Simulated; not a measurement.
**Single-point calculation of SnO₂**

The run: single-point calculation of SnO₂ (slab, 6 atoms in the cell). Method and program: DFT PBE+D3(BJ), scalar-relativistic, plane waves, PAW, PAW set soft_1, no spin polarisation.

Figures and captions count atoms from 1; the log counts them from 0 in places.

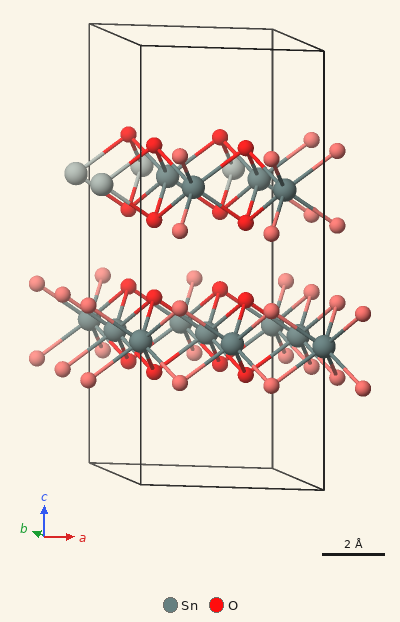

Figure 1. The structure (ball-and-stick view of the 2 × 2 repeat of the cell, with the vacuum cut short, seen slightly off an axis; neighbours outside the cell are drawn fainter). An atom can appear more than once, as a periodic image. Near neighbours in the periodic cell (some may lie outside the picture): Sn has 6 O at 2.17 Å; O has 3 Sn at 2.17 Å.

**Input file**
```yaml
crystal:
  lattice:
    - [3.0899079912, 0.0, 0.0]
    - [-1.5449539956, 2.6759388157, 0.0]
    - [0.0, 0.0, 22.421462272]
  atoms:
    - { symbol: Sn, position: [0.0, 0.0, 0.2555750155] }
    - { symbol: O, position: [0.3333333333, 0.6666666667, 0.3104494725] }
    - { symbol: O, position: [0.3333333333, 0.6666666667, 0.2007005585] }
    - { symbol: Sn, position: [0.6666666667, 1.3333333333, 0.479054246] }
    - { symbol: O, position: [0.3333333333, 0.6666666667, 0.5339287031] }
    - { symbol: O, position: [0.3333333333, 0.6666666667, 0.424179789] }
basis:
  ecutwfc: 420
kpoints:
  mp_grid: { grid: [9, 9, 1] }
hamiltonian:
  xc: pbe
  pseudopotentials: { kind: paw, paw: { folder: soft_1 } }
  dispersion: d3bj
scf:
  occupations: { method: gaussian, width: 0.05 }
output:
  forces: true
  eigenvalues: true
efield:
  axis: 3
  dipole_correction: true
  ramp_width: 0.04
```

Run on 1 thread of Arm Neoverse V2, 24 GiB of memory available, shared host.

Run as:
```bash
dft run input.yaml --threads 1 --pin off --max-ram 3072MiB --backend cpu --events-out ev --progress --plain --runs-dir out
```

**Output**
```
Engine: dft, aarch64-unknown-linux-gnu
Pseudopotentials: kind: paw
Pseudopotential: Sn, paw, valence charge 14, recommended cutoff 420 eV (normal), [file]
Pseudopotential: O, paw, valence charge 6, recommended cutoff 420 eV (normal), [file]
Functional definition: PBE
  parameter kappa = 0.804
  parameter beta = 0.06672455060314922
  exchange = pbe_x(kappa = kappa, mu = beta*pi^2/3)
  correlation = pbe_c(beta = beta)
Crystal: 6 atoms, lattice volume = 185.390 Å³
Basis set: ecut = 420 eV, 3615 PW (Γ), exchange–correlation on 48×48×300 points (8 copies of the dense FFT grid, shifted against one another)
Bands: 32, of which v1, the nominal top of the filled ones, is band 26 counted from 1 (25 counted from 0)
Symmetry: 6 space group operations
k-points: 12 of 81 (time reversal used)
Non-local potential: Sn, projectors of the file, l = 0: 2, l = 1: 2, l = 2: 2, l = 3: 1
Non-local potential: O, projectors of the file, l = 0: 2, l = 1: 2, l = 2: 1
PAW form: soft (Blöchl's): semilocal exchange-correlation on the pseudo side does not see the compensation charge
PAW one-centre angular grid: Sn, 590 points (default); XC on 64 Gauss nodes
PAW one-centre angular grid: O, 110 points (default); XC on 64 Gauss nodes
Initial density: superposition of atomic densities (neutral atoms: chi_scale 0, normalization atom)
Initial wavefunctions: pseudopotential atomic-orbital guess
Functional: x = pbe(κ = 0.804, μ = 0.2195149727645171), c = pbe(β = 0.06672455060314922)
SCF iter   1: F=—  HF=-14320.956058 eV  |F-HF|=—  |Δ(HF+E_count)|=         —  Δρ=1.00e-1  dr2=2.24e1  ethr=3.10e-3  p=0.000 e·Å  D=1.01e-7 V/Å  ΔV_dip=-0.00 eV  dr2_dipole=2.74e-7  V_vac-E_F(+/−)=9.40/9.40 eV  ⟨swp⟩=8.2  Hψ=1965  notcnv=0
efield: sawtooth ramp at fractional position 0.8473 (placed from the atoms, in the widest stretch of the axis that holds none; the zero of the levels goes with the place), width 0.0400; the density the first Hamiltonian is built on has a dipole p = 0.000 e·Å; the dipole correction subtracts the counter field D = 1.01e-7 V/Å, which shifts the + side's vacuum level by -0.00 eV against the − side's; the planar-averaged density in the ramp window peaks in size at 1.3e-6 e/Å³
preconditioner: auto → none  [insulator: Δε(μ)=1.952 eV  Ē_g=17.773 eV  σ=0.050 eV  W_gap=1.00  n_scr=14 (ndim 8)  ℏωp=19.7 eV  f_vac=0.550  D(μ)=0.00/eV (n_scr^D=0)  ε∞_Penn≈2.2]
SCF iter   2: F=—  HF=-14317.988313 eV  |F-HF|=—  |Δ(HF+E_count)|=    2.97e0  Δρ=8.62e-2  dr2=1.16e1  ethr=3.10e-3  p=0.000 e·Å  D=3.66e-4 V/Å  ΔV_dip=-0.01 eV  dr2_dipole=3.81e-5  V_vac-E_F(+/−)=7.34/7.35 eV  ⟨swp⟩=4.4  Hψ=1209  notcnv=0  defer=24
preconditioner: auto → LDOS  [metal: Δε(μ)=0.025 eV  Ē_g=18.167 eV  σ=0.050 eV  W_gap=0.28  n_scr=14 (ndim 8)  ℏωp=19.7 eV  f_vac=0.558  D(μ)=5.91/eV (n_scr^D=34)  β→1.0]
SCF iter   3: F=—  HF=-14315.092566 eV  |F-HF|=—  |Δ(HF+E_count)|=    2.90e0  Δρ=1.06e-2  dr2=1.77e-1  ethr=3.10e-3  p=0.000 e·Å  D=2.63e-4 V/Å  ΔV_dip=-0.01 eV  dr2_dipole=1.83e-6  V_vac-E_F(+/−)=8.33/8.34 eV  ⟨swp⟩=4.8  Hψ=1030  notcnv=0  defer=20
SCF iter   4: F=—  HF=-14315.079907 eV  |F-HF|=—  |Δ(HF+E_count)|=   1.27e-2  Δρ=2.38e-3  dr2=7.72e-3  ethr=3.40e-4  p=0.000 e·Å  D=3.84e-4 V/Å  ΔV_dip=-0.01 eV  dr2_dipole=1.57e-6  V_vac-E_F(+/−)=8.07/8.08 eV  ⟨swp⟩=3.0  Hψ=771  notcnv=0  defer=22
SCF iter   5: F=—  HF=-14315.077422 eV  |F-HF|=—  |Δ(HF+E_count)|=   2.49e-3  Δρ=7.04e-4  dr2=7.86e-4  ethr=1.48e-5  p=0.000 e·Å  D=1.98e-4 V/Å  ΔV_dip=-0.00 eV  dr2_dipole=1.15e-6  V_vac-E_F(+/−)=8.04/8.05 eV  ⟨swp⟩=3.0  Hψ=843  notcnv=0  defer=22
SCF iter   6: F=—  HF=-14315.077619 eV  |F-HF|=—  |Δ(HF+E_count)|=   1.98e-4  Δρ=2.51e-4  dr2=7.49e-5  ethr=1.51e-6  p=0.000 e·Å  D=2.73e-4 V/Å  ΔV_dip=-0.01 eV  dr2_dipole=6.01e-7  V_vac-E_F(+/−)=8.03/8.04 eV  ⟨swp⟩=2.1  Hψ=500  notcnv=0  defer=22
SCF iter   7: F=—  HF=-14315.077586 eV  |F-HF|=—  |Δ(HF+E_count)|=   3.32e-5  Δρ=1.09e-4  dr2=2.37e-5  ethr=1.44e-7  p=0.000 e·Å  D=1.49e-4 V/Å  ΔV_dip=-0.00 eV  dr2_dipole=5.04e-7  V_vac-E_F(+/−)=8.03/8.04 eV  ⟨swp⟩=2.9  Hψ=807  notcnv=0  defer=22
SCF iter   8: F=—  HF=-14315.077598 eV  |F-HF|=—  |Δ(HF+E_count)|=   1.23e-5  Δρ=4.52e-5  dr2=5.57e-6  ethr=4.56e-8  p=0.000 e·Å  D=1.69e-4 V/Å  ΔV_dip=-0.00 eV  dr2_dipole=4.33e-7  V_vac-E_F(+/−)=8.03/8.04 eV  ⟨swp⟩=2.4  Hψ=522  notcnv=0  defer=22
SCF iter   9: F=—  HF=-14315.077602 eV  |F-HF|=—  |Δ(HF+E_count)|=   3.64e-6  Δρ=2.11e-5  dr2=1.28e-6  ethr=1.07e-8  p=0.000 e·Å  D=1.35e-4 V/Å  ΔV_dip=-0.00 eV  dr2_dipole=2.73e-7  V_vac-E_F(+/−)=8.04/8.04 eV  ⟨swp⟩=2.2  Hψ=502  notcnv=0  defer=22
SCF iter  10: F=—  HF=-14315.077603 eV  |F-HF|=—  |Δ(HF+E_count)|=   9.57e-7  Δρ=8.11e-6  dr2=4.80e-7  ethr=2.47e-9  p=0.000 e·Å  D=1.17e-4 V/Å  ΔV_dip=-0.00 eV  dr2_dipole=1.91e-7  V_vac-E_F(+/−)=8.04/8.04 eV  ⟨swp⟩=1.9  Hψ=472  notcnv=0  defer=22
SCF iter  11: F=—  HF=-14315.077603 eV  |F-HF|=—  |Δ(HF+E_count)|=   2.16e-7  Δρ=7.16e-6  dr2=2.43e-7  ethr=9.23e-10  p=0.000 e·Å  D=7.50e-5 V/Å  ΔV_dip=-0.00 eV  dr2_dipole=8.46e-8  V_vac-E_F(+/−)=8.04/8.04 eV  ⟨swp⟩=2.2  Hψ=540  notcnv=0  defer=22
SCF iter  12: F=-14315.077603 eV  HF=-14315.077603 eV  |F-HF|=1.39e-7  |Δ(HF+E_count)|=   1.71e-7  Δρ=3.89e-6  dr2=6.25e-8  ethr=1.92e-10  p=0.000 e·Å  D=3.93e-5 V/Å  ΔV_dip=-0.00 eV  dr2_dipole=1.95e-8  V_vac-E_F(+/−)=8.04/8.04 eV  ⟨swp⟩=14.5  Hψ=2322  notcnv=0
SCF 1 converged in 12 iterations: F = -14315.077603 eV  dr2 = 6.25e-8
  greatest PAW one-centre occupation: 0.995 electrons in one spin orbital (limit 2), on the Sn atom at site 3 (counted from 0), in its partial waves of l = 2
```

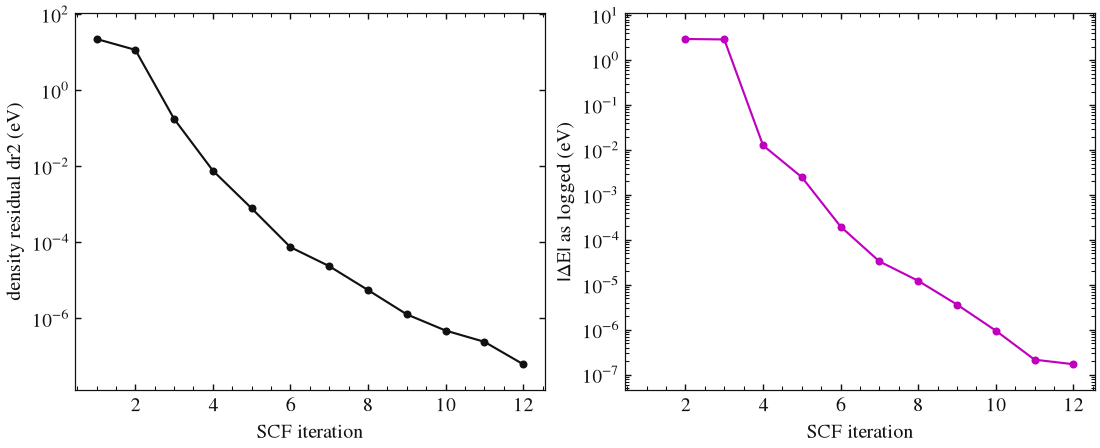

Figure 2. Convergence of the self-consistent field: density residual dr2 and size of the energy change against the SCF iteration. The residual falls at every step.

```
SCF converged after 12 iterations
Free energy (F): -14315.077603 eV
Harris-Foulkes:  -14315.077603 eV  (|F-HF|=1.39e-7)
Internal energy: -14315.077062 eV  (E = F + TS)
E sigma→0 (E₀):  -14315.077333 eV
Entropy (-TS):   -0.000541 eV (-0.090 meV/atom)
Fermi energy:    -0.984418 eV
Dipole field:    D = -0.000156 V/Å  (p = -0.000160 e·Å, saw-weighted, corrected)
Work function:   Φ+ = 8.0388 eV   Φ− = 8.0353 eV
Levels:          The Fermi level and band energies are counted from a zero that moves with the ramp; work functions are not
--- Per-component energies (eV) ---
  E_band       = -688.036934
  E_kinetic    = 1008.660689
  E_local      = -41889.067685  (includes V_loc(G=0)·N_el)
  E_nonlocal   = 499.055727
  E_hartree    = 20521.213991
  E_xc         = -535.604647
  E_vxc        = -523.220867  (∫ρ·V_xc dr)
  E_paw        = -9393.660259  (= ΣΔE_a)
  E_vpaw       = -825.897333  (= ΣTr[D̂ρ^β])
  E_aug_tail   = 0.003384  (compensation charges beyond the density's cutoff)
  E_efield     = 0.000000  (sawtooth field / dipole correction)
  E_vefield    = 0.000000  (∫n·V_field dr)
  E_ewald      = 15475.241847
  E_disp       = -0.920109  (pairwise vdW)
  E_smearing   = -0.000541  (= −TS)
  E_closure    = -0.000000  (closes the sum)
  Σ components = -14315.077603   (vs F -14315.077603, Δ=0.00e0)
--- Forces (eV/Å), atoms counted from 1 ---
  atom   1  Sn    -0.00000000     0.00000000    -0.11459716
  atom   2  O      0.00000000    -0.00000000    -0.31798811
  atom   3  O      0.00000000    -0.00000000     0.01706143
  atom   4  Sn     0.00000000    -0.00000000     0.11438543
  atom   5  O     -0.00000000     0.00000000    -0.01707957
  atom   6  O     -0.00000000     0.00000000     0.31821628
  max |Σ_I F_I| component: 1.70e-6 eV/Å
--- Band table (eV; the first three rows and the last of 12) ---
  k-point 0: bands = ["-22.1929", "-22.1929", "-22.1922", "-22.1922", "-22.1243", "-22.1235", "-21.8616", "-21.8616", "-21.8609", "-21.8609", "-20.0068", "-19.9090", "-18.3234", "-18.1793", "-7.3024", "-6.8787", "-2.8661", "-2.8661", "-2.7789", "-2.7789", "-2.6314", "-2.2976", "-2.2976", "-2.2232", "-2.2232", "-1.7392", "-0.9482", "-0.3506", "4.1295", "4.5939", "6.7542", "6.9541"]
  k-point 1: bands = ["-22.2605", "-22.2591", "-22.1539", "-22.1531", "-22.0673", "-22.0666", "-21.9421", "-21.9402", "-21.8689", "-21.8682", "-19.8523", "-19.7554", "-18.1674", "-18.0256", "-7.3316", "-6.9606", "-3.6293", "-3.3457", "-3.0281", "-2.9424", "-2.7700", "-2.6699", "-2.4769", "-2.3223", "-2.2429", "-1.6020", "-0.2452", "0.1814", "4.7257", "5.1508", "6.9871", "7.1934"]
  k-point 2: bands = ["-22.3826", "-22.3797", "-22.1238", "-22.1193", "-22.0535", "-22.0528", "-21.9689", "-21.9682", "-21.8875", "-21.8867", "-19.4359", "-19.3399", "-17.7873", "-17.6506", "-7.5215", "-7.2909", "-4.6160", "-4.1472", "-3.7244", "-3.5887", "-3.4248", "-3.3410", "-2.3817", "-2.2926", "-2.2789", "-1.4179", "0.8117", "1.0995", "5.8636", "5.9815", "6.0403", "6.4178"]
  k-point 11: bands = ["-22.4261", "-22.4190", "-22.3962", "-22.3913", "-22.0172", "-22.0164", "-22.0131", "-22.0124", "-21.8160", "-21.8153", "-18.1744", "-18.0740", "-16.9059", "-16.7819", "-7.8545", "-7.8537", "-6.5250", "-6.5242", "-4.8077", "-4.7327", "-4.7319", "-4.2147", "-3.3920", "-3.3912", "-1.7927", "-1.0464", "3.2490", "3.2495", "3.4103", "3.4108", "8.2125", "8.4946"]
```

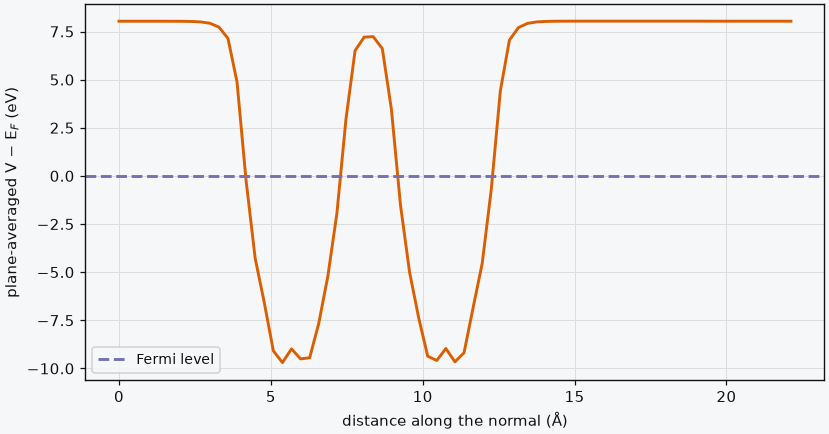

Figure 3. Plane average of the electrostatic potential energy of an electron across the cell, from the Fermi level. The vacuum level lies 8.04 eV above the Fermi level.

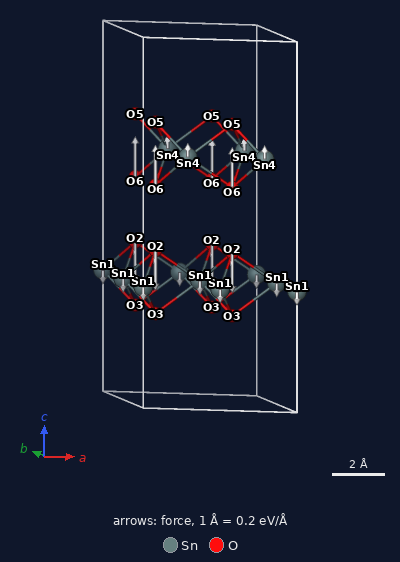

Figure 4. Forces on the atoms as white arrows (ball-and-stick view of the 2 × 2 repeat of the cell, with the vacuum cut short, seen slightly off an axis; atoms are numbered from 1 in the order of the input); the smallest are left out. The largest act on O2, O6 (0.32 eV/Å); Sn1, Sn4 (0.11 eV/Å). The geometry is not a stationary point of this energy.

**Summary**

```json
{"quantity": "outcome", "value": "converged"}
{"quantity": "electrons treated", "value": "52"}
{"quantity": "free energy", "value": "−14315.0776 eV"}
{"quantity": "work function, top face", "value": "8.04 eV"}
{"quantity": "work function, bottom face", "value": "8.04 eV"}
{"quantity": "Fermi energy", "value": "−0.984 eV"}
{"quantity": "gap on the k-point mesh", "value": "0.10 eV"}
{"quantity": "work function (upper face)", "value": "8.04 eV"}
{"quantity": "largest force (length of the vector)", "value": "0.318 eV/Å"}
{"quantity": "wall time", "value": "8.9 s"}
{"quantity": "peak memory", "value": "0.36 GiB"}
```
